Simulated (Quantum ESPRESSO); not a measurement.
# Dipole at the next field: puckered SnS, 1 layer

Method. Quantum ESPRESSO 7.5, PBE, GBRV ultrasoft; sawtooth field along the normal with dipole correction, ions clamped, threshold 1e-9 Ry; cell area 17.628 Å².

```
field (V/Å)  dipole (e Å a cell)
          0              0.00000
        0.1              0.05213
        0.2              0.10445
```

**Question.** What is the dipole at 0.4 V/Å, and what electrostatic thickness 4πα/A follows from the rows?

By hand: The slope is (0.10445 − (0.00000))/0.2 = 0.5222 e Å²/V, so 4πα/A = 180.95 × 0.5222/17.628 = 5.36 Å. Linear response gives p = 0.00000 + 0.5222 × (0.4) = 0.20890 e Å; a parabola through the three rows gives 0.20966.

What the calculation gave: p = 0.20913 e Å. The line misses by 0.1 % of the induced dipole and the parabola by 0.3 %. The response is linear over this range.

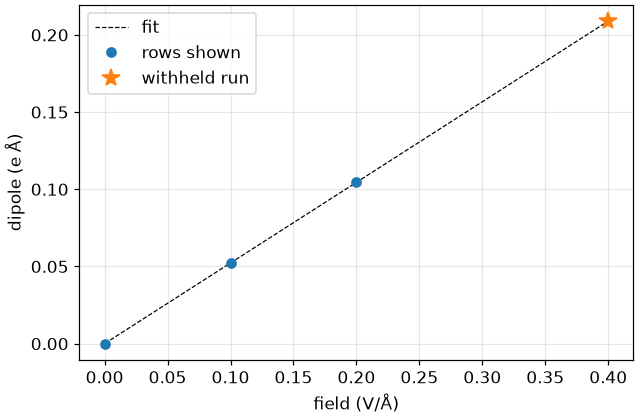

The rows shown, the fit and the withheld run.

Caveats: Electrons alone respond; local and semilocal functionals tend to overscreen.

Measured cost of this study's runs, whether or not they are used above (Quantum ESPRESSO's pw.x, SCF, PBE, SnS, 4 atoms, k-mesh 8×8×1, cutoff 40 Ry): 4 runs, 54 to 66 s each, on 4 MPI ranks of Arm Neoverse V1, shared host.

[Logs are printed without paths, hosts, clocks, repeated set-up lines and the standing remarks that a program may print on its own settings, such as how far it seeks lower states.]
